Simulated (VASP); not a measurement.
# GeH3N: geometry relaxation (part 1 of 5)

GeH3N (5 atoms in the cell), computed with Kohn-Sham DFT of a periodic cell, BLYP with D4, VASP PAW PBE potentials, recommended (VASP 6.6.1).

The run did not end well.

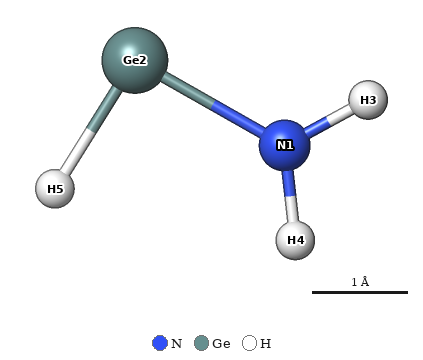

*The input geometry (ball-and-stick view of the molecule without its box, seen on its broad side; atoms are numbered from 1 in the order of the input).*

## What the run reported

- outcome: stopped at the time limit
- final volume: 1430.00 Å³
- hardware: 1 thread of Intel Xeon (Granite Rapids), 64 GiB of memory available, shared host
- wall time: 55 min
- peak memory: 1.3 GiB

The run was cut off by its time limit, so the output is incomplete.

## INCAR
```
SYSTEM = GeH3N
  PREC = Accurate
  ENCUT = 520
  EDIFF = 1E-7
  ISMEAR = 0
  SIGMA = 0.01
  LREAL = .False.
  LASPH = .True.
  NELM = 100
  ALGO = Normal
  ISIF = 2
  LWAVE = .False.
  LCHARG = .False.
  GGA = B5
  ALDAX = 1.0
  AGGAX = 1.0
  AGGAC = 1.0
  ALDAC = 0.0
  IVDW = 13
  VDW_S6 = 1.0
  VDW_S8 = 2.34076671
  VDW_A1 = 0.44488865
  VDW_A2 = 4.0933009
  IBRION = 2
  NSW = 40
  EDIFFG = -0.01
```

## KPOINTS
```
Automatic mesh
0
Gamma
  1 1 1
  0 0 0
```

## POSCAR
```
GeH3N
1.0
   11.0000000000      0.0000000000      0.0000000000
    0.0000000000     13.0000000000      0.0000000000
    0.0000000000      0.0000000000     10.0000000000
N Ge H
1 1 3
Direct
    0.4933636400      0.4439384600      0.5154400000
    0.5909000000      0.5559076900      0.5316800000
    0.5174272700      0.3747230800      0.5522300000
    0.4114636400      0.4425615400      0.4704500000
    0.4964363600      0.6285076900      0.4545700000
```

Command:
```bash
cat potpaw_PBE.64/N/POTCAR potpaw_PBE.64/Ge_d/POTCAR potpaw_PBE.64/H/POTCAR > POTCAR
mpirun -np 1 vasp_gam > vasp.out
```

## OSZICAR
```
N       E                     dE             d eps       ncg     rms          rms(c)
DAV:   1     0.156179267207E+03    0.15618E+03   -0.83235E+03    38   0.940E+02
DAV:   2     0.332236343375E+02   -0.12296E+03   -0.11780E+03    37   0.206E+02
DAV:   3    -0.203616362434E+02   -0.53585E+02   -0.53546E+02    37   0.111E+02
DAV:   4    -0.253556802127E+02   -0.49940E+01   -0.49899E+01    30   0.515E+01
DAV:   5    -0.255255668357E+02   -0.16989E+00   -0.16986E+00    52   0.113E+01    0.107E+01
DAV:   6    -0.219339392339E+02    0.35916E+01   -0.17922E+01    37   0.340E+01    0.448E+00
DAV:   7    -0.218168627402E+02    0.11708E+00   -0.13454E+00    44   0.872E+00    0.280E+00
DAV:   8    -0.216885122081E+02    0.12835E+00   -0.39034E-01    52   0.546E+00    0.766E-01
DAV:   9    -0.216648956799E+02    0.23617E-01   -0.11921E-01    44   0.249E+00    0.287E-01
DAV:  10    -0.216682994088E+02   -0.34037E-02   -0.89381E-03    30   0.797E-01    0.138E-01
DAV:  11    -0.216703129592E+02   -0.20136E-02   -0.31664E-03    37   0.404E-01    0.809E-02
DAV:  12    -0.216746886078E+02   -0.43756E-02   -0.27916E-03    37   0.326E-01    0.560E-02
DAV:  13    -0.216762931744E+02   -0.16046E-02   -0.18425E-03    44   0.319E-01    0.362E-02
DAV:  14    -0.216780950525E+02   -0.18019E-02   -0.11734E-03    37   0.254E-01    0.165E-02
DAV:  15    -0.216792662925E+02   -0.11712E-02   -0.60751E-04    44   0.207E-01    0.919E-03
DAV:  16    -0.216799150805E+02   -0.64879E-03   -0.35709E-04    30   0.168E-01    0.602E-03
DAV:  17    -0.216801906534E+02   -0.27557E-03   -0.27391E-04    37   0.149E-01    0.433E-03
DAV:  18    -0.216803319820E+02   -0.14133E-03   -0.13505E-04    44   0.108E-01    0.239E-03
DAV:  19    -0.216803622261E+02   -0.30244E-04   -0.91342E-05    37   0.873E-02    0.119E-03
DAV:  20    -0.216803742735E+02   -0.12047E-04   -0.68041E-05    44   0.732E-02    0.891E-04
DAV:  21    -0.216803847707E+02   -0.10497E-04   -0.47412E-05    30   0.641E-02    0.488E-04
DAV:  22    -0.216803857538E+02   -0.98308E-06   -0.28724E-05    37   0.457E-02    0.364E-04
DAV:  23    -0.216803877798E+02   -0.20261E-05   -0.24693E-05    44   0.423E-02    0.301E-04
DAV:  24    -0.216803866607E+02    0.11191E-05   -0.41706E-05    30   0.486E-02    0.412E-04
DAV:  25    -0.216803866376E+02    0.23101E-07   -0.14956E-05    30   0.331E-02    0.298E-04
DAV:  26    -0.216803863492E+02    0.28843E-06   -0.13582E-05    30   0.292E-02    0.437E-04
DAV:  27    -0.216803873030E+02   -0.95376E-06   -0.86214E-06    30   0.248E-02    0.240E-04
DAV:  28    -0.216803873132E+02   -0.10231E-07   -0.13586E-05    30   0.319E-02    0.266E-04
DAV:  29    -0.216803886007E+02   -0.12875E-05   -0.16888E-05    30   0.342E-02    0.100E-04
DAV:  30    -0.216803884859E+02    0.11487E-06   -0.68873E-06    30   0.225E-02    0.132E-04
DAV:  31    -0.216803883060E+02    0.17984E-06   -0.53728E-06    30   0.201E-02    0.103E-04
DAV:  32    -0.216803888874E+02   -0.58143E-06   -0.10103E-05    30   0.265E-02    0.125E-04
DAV:  33    -0.216803887752E+02    0.11225E-06   -0.48511E-06    30   0.193E-02    0.984E-05
DAV:  34    -0.216803887856E+02   -0.10438E-07   -0.23520E-06    30   0.137E-02    0.100E-04
DAV:  35    -0.216803890213E+02   -0.23566E-06   -0.44041E-06    30   0.185E-02    0.112E-04
DAV:  36    -0.216803892262E+02   -0.20492E-06   -0.31219E-06    30   0.157E-02    0.112E-04
DAV:  37    -0.216803892269E+02   -0.68530E-09   -0.14260E-07    22   0.320E-03
   1 F= -.21828316E+02 E0= -.21828316E+02  d E =-.218283E+02
       N       E                     dE             d eps       ncg     rms          rms(c)
DAV:   1    -0.216732216409E+02    0.71676E-02   -0.91801E+00    30   0.296E+01    0.460E-01
DAV:   2    -0.216941422904E+02   -0.20921E-01   -0.25995E-01    45   0.475E+00    0.304E-01
DAV:   3    -0.216929422250E+02    0.12001E-02   -0.89460E-03    44   0.977E-01    0.168E-01
DAV:   4    -0.216925393077E+02    0.40292E-03   -0.22957E-03    38   0.506E-01    0.748E-02
DAV:   5    -0.216924986950E+02    0.40613E-04   -0.54094E-04    30   0.206E-01    0.276E-02
DAV:   6    -0.216925915087E+02   -0.92814E-04   -0.30740E-04    30   0.184E-01    0.111E-02
DAV:   7    -0.216927389490E+02   -0.14744E-03   -0.24910E-04    30   0.154E-01    0.567E-03
DAV:   8    -0.216928663774E+02   -0.12743E-03   -0.22339E-04    30   0.139E-01    0.451E-03
DAV:   9    -0.216929776988E+02   -0.11132E-03   -0.20210E-04    30   0.127E-01    0.219E-03
DAV:  10    -0.216930155440E+02   -0.37845E-04   -0.13189E-04    30   0.109E-01    0.136E-03
DAV:  11    -0.216930346814E+02   -0.19137E-04   -0.79443E-05    37   0.789E-02    0.866E-04
DAV:  12    -0.216930501355E+02   -0.15454E-04   -0.53610E-05    30   0.661E-02    0.557E-04
DAV:  13    -0.216930572940E+02   -0.71585E-05   -0.77212E-05    37   0.710E-02    0.380E-04
DAV:  14    -0.216930564727E+02    0.82128E-06   -0.34166E-05    30   0.472E-02    0.227E-04
DAV:  15    -0.216930597977E+02   -0.33249E-05   -0.28744E-05    30   0.433E-02    0.255E-04
DAV:  16    -0.216930597449E+02    0.52722E-07   -0.10043E-05    30   0.272E-02    0.155E-04
DAV:  17    -0.216930598715E+02   -0.12658E-06   -0.16150E-05    30   0.343E-02    0.144E-04
DAV:  18    -0.216930597781E+02    0.93395E-07   -0.19359E-05    30   0.358E-02    0.133E-04
DAV:  19    -0.216930595217E+02    0.25646E-06   -0.14927E-05    30   0.321E-02    0.116E-04
DAV:  20    -0.216930597148E+02   -0.19312E-06   -0.11272E-05    30   0.282E-02    0.883E-05
DAV:  21    -0.216930606567E+02   -0.94187E-06   -0.14254E-05    30   0.314E-02    0.754E-05
DAV:  22    -0.216930599498E+02    0.70684E-06   -0.13903E-05    30   0.300E-02    0.592E-05
DAV:  23    -0.216930598241E+02    0.12568E-06   -0.88793E-06    30   0.250E-02    0.113E-04
DAV:  24    -0.216930594891E+02    0.33503E-06   -0.76289E-06    30   0.239E-02    0.468E-05
DAV:  25    -0.216930596483E+02   -0.15921E-06   -0.84081E-06    30   0.250E-02    0.466E-05
DAV:  26    -0.216930596281E+02    0.20166E-07   -0.79552E-06    30   0.246E-02    0.379E-05
DAV:  27    -0.216930595664E+02    0.61782E-07   -0.83167E-06    30   0.246E-02    0.472E-05
DAV:  28    -0.216930597123E+02   -0.14592E-06   -0.64278E-06    30   0.221E-02    0.354E-05
DAV:  29    -0.216930597361E+02   -0.23803E-07   -0.61807E-06    30   0.219E-02    0.438E-05
DAV:  30    -0.216930598216E+02   -0.85484E-07   -0.47819E-06    30   0.191E-02    0.539E-05
DAV:  31    -0.216930596446E+02    0.17696E-06   -0.57652E-06    30   0.206E-02    0.392E-05
DAV:  32    -0.216930596721E+02   -0.27514E-07   -0.59771E-06    30   0.214E-02    0.414E-05
DAV:  33    -0.216930595974E+02    0.74729E-07   -0.41193E-06    30   0.178E-02    0.341E-05
DAV:  34    -0.216930596206E+02   -0.23194E-07   -0.41091E-06    30   0.184E-02    0.502E-05
DAV:  35    -0.216930595418E+02    0.78782E-07   -0.27164E-06    30   0.149E-02    0.413E-05
DAV:  36    -0.216930596206E+02   -0.78835E-07   -0.33830E-06    30   0.166E-02    0.660E-05
DAV:  37    -0.216930596613E+02   -0.40627E-07   -0.51032E-06    30   0.203E-02    0.314E-05
DAV:  38    -0.216930595216E+02    0.13971E-06   -0.36015E-06    30   0.168E-02    0.425E-05
DAV:  39    -0.216930596647E+02   -0.14314E-06   -0.30951E-06    30   0.158E-02    0.391E-05
DAV:  40    -0.216930596290E+02    0.35670E-07   -0.37717E-06    30   0.174E-02    0.496E-05
DAV:  41    -0.216930597136E+02   -0.84557E-07   -0.33612E-06    30   0.163E-02    0.444E-05
DAV:  42    -0.216930595672E+02    0.14640E-06   -0.38025E-06    30   0.179E-02    0.341E-05
DAV:  43    -0.216930597974E+02   -0.23018E-06   -0.43043E-06    30   0.185E-02    0.593E-05
DAV:  44    -0.216930596768E+02    0.12061E-06   -0.34803E-06    30   0.165E-02    0.577E-05
DAV:  45    -0.216930595877E+02    0.89061E-07   -0.29744E-06    30   0.151E-02    0.608E-05
DAV:  46    -0.216930596655E+02   -0.77820E-07   -0.33582E-06    30   0.163E-02    0.511E-05
DAV:  47    -0.216930598093E+02   -0.14381E-06   -0.37411E-06    30   0.173E-02    0.406E-05
DAV:  48    -0.216930595604E+02    0.24894E-06   -0.30528E-06    30   0.153E-02    0.625E-05
DAV:  49    -0.216930597086E+02   -0.14820E-06   -0.21091E-06    30   0.130E-02    0.466E-05
DAV:  50    -0.216930597532E+02   -0.44559E-07   -0.29355E-06    30   0.155E-02    0.503E-05
DAV:  51    -0.216930598854E+02   -0.13228E-06   -0.24484E-06    30   0.143E-02    0.463E-05
DAV:  52    -0.216930598726E+02    0.12840E-07   -0.48359E-07    22   0.639E-03
   2 F= -.21840067E+02 E0= -.21840067E+02  d E =-.117504E-01
       N       E                     dE             d eps       ncg     rms          rms(c)
DAV:   1    -0.216955400395E+02   -0.24802E-02   -0.11959E+00    30   0.102E+01    0.164E-01
DAV:   2    -0.216979341074E+02   -0.23941E-02   -0.29800E-02    38   0.172E+00    0.107E-01
DAV:   3    -0.216977636917E+02    0.17042E-03   -0.14501E-03    45   0.398E-01    0.595E-02
DAV:   4    -0.216976952406E+02    0.68451E-04   -0.33119E-04    38   0.175E-01    0.242E-02
DAV:   5    -0.216976473219E+02    0.47919E-04   -0.13439E-04    30   0.110E-01    0.960E-03
DAV:   6    -0.216976481490E+02   -0.82717E-06   -0.13038E-04    30   0.112E-01    0.362E-03
DAV:   7    -0.216976765583E+02   -0.28409E-04   -0.11576E-04    30   0.100E-01    0.189E-03
DAV:   8    -0.216977111890E+02   -0.34631E-04   -0.12903E-04    30   0.105E-01    0.155E-03
DAV:   9    -0.216977421845E+02   -0.30995E-04   -0.13125E-04    30   0.102E-01    0.828E-04
DAV:  10    -0.216977562630E+02   -0.14079E-04   -0.65522E-05    30   0.730E-02    0.717E-04
DAV:  11    -0.216977568492E+02   -0.58614E-06   -0.26800E-05    30   0.447E-02    0.427E-04
DAV:  12    -0.216977672725E+02   -0.10423E-04   -0.32294E-05    30   0.506E-02    0.307E-04
DAV:  13    -0.216977675789E+02   -0.30636E-06   -0.39555E-05    30   0.473E-02    0.288E-04
DAV:  14    -0.216977678547E+02   -0.27581E-06   -0.21854E-05    30   0.394E-02    0.179E-04
DAV:  15    -0.216977683129E+02   -0.45819E-06   -0.11143E-05    37   0.290E-02    0.172E-04
DAV:  16    -0.216977685231E+02   -0.21024E-06   -0.12448E-05    30   0.292E-02    0.766E-05
DAV:  17    -0.216977693533E+02   -0.83018E-06   -0.14612E-05    30   0.310E-02    0.664E-05
DAV:  18    -0.216977691548E+02    0.19849E-06   -0.93934E-06    37   0.253E-02    0.661E-05
DAV:  19    -0.216977693202E+02   -0.16542E-06   -0.88773E-06    30   0.233E-02    0.712E-05
DAV:  20    -0.216977693348E+02   -0.14523E-07   -0.49183E-06    30   0.190E-02    0.531E-05
DAV:  21    -0.216977696611E+02   -0.32635E-06   -0.99076E-06    30   0.258E-02    0.680E-05
DAV:  22    -0.216977695373E+02    0.12379E-06   -0.80814E-06    30   0.227E-02    0.709E-05
DAV:  23    -0.216977692494E+02    0.28797E-06   -0.60845E-06    30   0.209E-02    0.484E-05
DAV:  24    -0.216977691922E+02    0.57129E-07   -0.52958E-06    30   0.195E-02    0.368E-05
DAV:  25    -0.216977699294E+02   -0.73713E-06   -0.66717E-06    30   0.220E-02    0.445E-05
DAV:  26    -0.216977694704E+02    0.45896E-06   -0.66280E-06    30   0.211E-02    0.437E-05
DAV:  27    -0.216977694216E+02    0.48804E-07   -0.53509E-06    30   0.193E-02    0.357E-05
DAV:  28    -0.216977696632E+02   -0.24162E-06   -0.65714E-06    30   0.218E-02    0.482E-05
DAV:  29    -0.216977696142E+02    0.48997E-07   -0.51291E-06    30   0.193E-02    0.388E-05
DAV:  30    -0.216977696182E+02   -0.40213E-08   -0.58201E-06    30   0.201E-02    0.534E-05
DAV:  31    -0.216977695498E+02    0.68446E-07   -0.42771E-06    30   0.178E-02    0.367E-05
DAV:  32    -0.216977694473E+02    0.10253E-06   -0.34977E-06    30   0.158E-02    0.296E-05
DAV:  33    -0.216977693654E+02    0.81901E-07   -0.35691E-06    30   0.166E-02    0.358E-05
DAV:  34    -0.216977693894E+02   -0.24038E-07   -0.46188E-06    30   0.184E-02    0.441E-05
DAV:  35    -0.216977693937E+02   -0.42696E-08   -0.40620E-06    30   0.175E-02    0.434E-05
DAV:  36    -0.216977694046E+02   -0.10930E-07   -0.16013E-06    30   0.111E-02    0.435E-05
DAV:  37    -0.216977693651E+02    0.39491E-07   -0.17629E-06    30   0.119E-02    0.424E-05
DAV:  38    -0.216977693686E+02   -0.34952E-08   -0.11979E-06    30   0.980E-03    0.442E-05
DAV:  39    -0.216977693417E+02    0.26861E-07   -0.98882E-07    30   0.847E-03
   3 F= -.21845107E+02 E0= -.21845107E+02  d E =-.167904E-01
       N       E                     dE             d eps       ncg     rms          rms(c)
DAV:   1    -0.216941511921E+02    0.36182E-02   -0.79632E-01    30   0.771E+00    0.282E-01
DAV:   2    -0.216941373171E+02    0.13875E-04   -0.28155E-02    37   0.140E+00    0.145E-01
DAV:   3    -0.216940040614E+02    0.13326E-03   -0.11103E-03    30   0.360E-01    0.914E-02
DAV:   4    -0.216939358890E+02    0.68172E-04   -0.70190E-04    30   0.254E-01    0.232E-02
DAV:   5    -0.216939390889E+02   -0.31999E-05   -0.22895E-04    30   0.161E-01    0.137E-02
DAV:   6    -0.216939315236E+02    0.75653E-05   -0.43929E-05    30   0.671E-02    0.987E-03
DAV:   7    -0.216939386195E+02   -0.70958E-05   -0.54458E-05    30   0.738E-02    0.271E-03
DAV:   8    -0.216939409425E+02   -0.23230E-05   -0.33642E-05    30   0.546E-02    0.893E-04
DAV:   9    -0.216939458863E+02   -0.49438E-05   -0.30746E-05    30   0.515E-02    0.543E-04
DAV:  10    -0.216939553892E+02   -0.95029E-05   -0.55355E-05    30   0.699E-02    0.502E-04
DAV:  11    -0.216939566956E+02   -0.13064E-05   -0.25561E-05    30   0.474E-02    0.506E-04
DAV:  12    -0.216939587694E+02   -0.20738E-05   -0.33346E-05    30   0.499E-02    0.193E-04
DAV:  13    -0.216939593296E+02   -0.56025E-06   -0.17085E-05    30   0.374E-02    0.199E-04
DAV:  14    -0.216939589639E+02    0.36574E-06   -0.13045E-05    30   0.312E-02    0.164E-04
DAV:  15    -0.216939590958E+02   -0.13188E-06   -0.14329E-05    44   0.316E-02    0.981E-05
DAV:  16    -0.216939594379E+02   -0.34211E-06   -0.10989E-05    30   0.283E-02    0.957E-05
DAV:  17    -0.216939589293E+02    0.50862E-06   -0.95487E-06    30   0.255E-02    0.622E-05
DAV:  18    -0.216939585981E+02    0.33119E-06   -0.72462E-06    30   0.224E-02    0.710E-05
DAV:  19    -0.216939585633E+02    0.34751E-07   -0.42152E-06    30   0.178E-02    0.522E-05
DAV:  20    -0.216939584161E+02    0.14719E-06   -0.81462E-06    30   0.245E-02    0.714E-05
DAV:  21    -0.216939589503E+02   -0.53416E-06   -0.84063E-06    30   0.246E-02    0.470E-05
DAV:  22    -0.216939591224E+02   -0.17212E-06   -0.78595E-06    30   0.238E-02    0.569E-05
DAV:  23    -0.216939586902E+02    0.43226E-06   -0.88397E-06    30   0.241E-02    0.665E-05
DAV:  24    -0.216939589092E+02   -0.21907E-06   -0.45667E-06    30   0.183E-02    0.494E-05
DAV:  25    -0.216939587917E+02    0.11752E-06   -0.44194E-06    30   0.187E-02    0.531E-05
DAV:  26    -0.216939588143E+02   -0.22606E-07   -0.65732E-06    30   0.221E-02    0.592E-05
DAV:  27    -0.216939587901E+02    0.24246E-07   -0.46215E-06    30   0.186E-02    0.560E-05
DAV:  28    -0.216939585371E+02    0.25302E-06   -0.46894E-06    30   0.186E-02    0.488E-05
DAV:  29    -0.216939588853E+02   -0.34824E-06   -0.63316E-06    30   0.217E-02    0.445E-05
DAV:  30    -0.216939588673E+02    0.17967E-07   -0.61297E-06    30   0.215E-02    0.414E-05
DAV:  31    -0.216939590493E+02   -0.18199E-06   -0.48995E-06    30   0.195E-02    0.370E-05
DAV:  32    -0.216939592929E+02   -0.24359E-06   -0.42042E-06    30   0.181E-02    0.350E-05
DAV:  33    -0.216939593870E+02   -0.94034E-07   -0.58816E-06    30   0.211E-02    0.324E-05
DAV:  34    -0.216939592871E+02    0.99894E-07   -0.15239E-06    30   0.113E-02    0.395E-05
DAV:  35    -0.216939592952E+02   -0.81782E-08   -0.10840E-06    30   0.955E-03    0.397E-05
DAV:  36    -0.216939592894E+02    0.58822E-08   -0.13329E-06    30   0.104E-02    0.403E-05
DAV:  37    -0.216939592902E+02   -0.87630E-09   -0.62408E-08    36   0.239E-03
   4 F= -.21841303E+02 E0= -.21841303E+02  d E =0.380426E-02
       N       E                     dE             d eps       ncg     rms          rms(c)
DAV:   1    -0.216989764586E+02   -0.50172E-02   -0.36343E-01    30   0.520E+00    0.189E-01
DAV:   2    -0.216990171038E+02   -0.40645E-04   -0.12425E-02    30   0.955E-01    0.963E-02
DAV:   3    -0.216989604276E+02    0.56676E-04   -0.67499E-04    30   0.264E-01    0.587E-02
DAV:   4    -0.216989306030E+02    0.29825E-04   -0.32268E-04    38   0.182E-01    0.190E-02
DAV:   5    -0.216989297357E+02    0.86729E-06   -0.11842E-04    38   0.103E-01    0.829E-03
DAV:   6    -0.216989268506E+02    0.28851E-05   -0.26791E-05    30   0.516E-02    0.626E-03
DAV:   7    -0.216989305169E+02   -0.36663E-05   -0.37243E-05    30   0.580E-02    0.171E-03
DAV:   8    -0.216989307099E+02   -0.19292E-06   -0.26425E-05    30   0.490E-02    0.539E-04
DAV:   9    -0.216989353685E+02   -0.46587E-05   -0.26726E-05    30   0.467E-02    0.386E-04
DAV:  10    -0.216989394838E+02   -0.41153E-05   -0.36723E-05    30   0.555E-02    0.330E-04
DAV:  11    -0.216989408481E+02   -0.13643E-05   -0.21223E-05    30   0.411E-02    0.252E-04
DAV:  12    -0.216989395922E+02    0.12559E-05   -0.17405E-05    44   0.354E-02    0.173E-04
DAV:  13    -0.216989414601E+02   -0.18680E-05   -0.16020E-05    30   0.340E-02    0.135E-04
DAV:  14    -0.216989425854E+02   -0.11253E-05   -0.23933E-05    30   0.402E-02    0.178E-04
DAV:  15    -0.216989424955E+02    0.89937E-07   -0.12970E-05    30   0.300E-02    0.999E-05
DAV:  16    -0.216989419699E+02    0.52556E-06   -0.11785E-05    30   0.290E-02    0.123E-04
DAV:  17    -0.216989421764E+02   -0.20649E-06   -0.76571E-06    30   0.248E-02    0.108E-04
DAV:  18    -0.216989422287E+02   -0.52285E-07   -0.12241E-05    30   0.297E-02    0.701E-05
DAV:  19    -0.216989418580E+02    0.37070E-06   -0.99468E-06    30   0.273E-02    0.795E-05
DAV:  20    -0.216989417973E+02    0.60656E-07   -0.61219E-06    30   0.209E-02    0.741E-05
DAV:  21    -0.216989419242E+02   -0.12690E-06   -0.78120E-06    30   0.233E-02    0.711E-05
DAV:  22    -0.216989414749E+02    0.44930E-06   -0.80231E-06    30   0.243E-02    0.528E-05
DAV:  23    -0.216989418526E+02   -0.37772E-06   -0.81318E-06    30   0.252E-02    0.476E-05
DAV:  24    -0.216989422533E+02   -0.40065E-06   -0.83233E-06    30   0.252E-02    0.539E-05
DAV:  25    -0.216989420910E+02    0.16224E-06   -0.57044E-06    30   0.211E-02    0.530E-05
DAV:  26    -0.216989422402E+02   -0.14917E-06   -0.38334E-06    30   0.175E-02    0.425E-05
DAV:  27    -0.216989423604E+02   -0.12016E-06   -0.63702E-06    30   0.226E-02    0.440E-05
DAV:  28    -0.216989421189E+02    0.24145E-06   -0.55548E-06    30   0.206E-02    0.295E-05
DAV:  29    -0.216989420768E+02    0.42101E-07   -0.61610E-06    30   0.213E-02    0.393E-05
DAV:  30    -0.216989420000E+02    0.76802E-07   -0.52620E-06    30   0.200E-02    0.454E-05
DAV:  31    -0.216989420728E+02   -0.72735E-07   -0.58228E-06    30   0.206E-02    0.388E-05
DAV:  32    -0.216989418900E+02    0.18273E-06   -0.34457E-06    30   0.157E-02    0.319E-05
DAV:  33    -0.216989418524E+02    0.37683E-07   -0.78348E-06    30   0.242E-02    0.329E-05
DAV:  34    -0.216989417197E+02    0.13262E-06   -0.58730E-06    30   0.212E-02    0.399E-05
DAV:  35    -0.216989416263E+02    0.93391E-07   -0.23884E-06    30   0.137E-02    0.320E-05
```
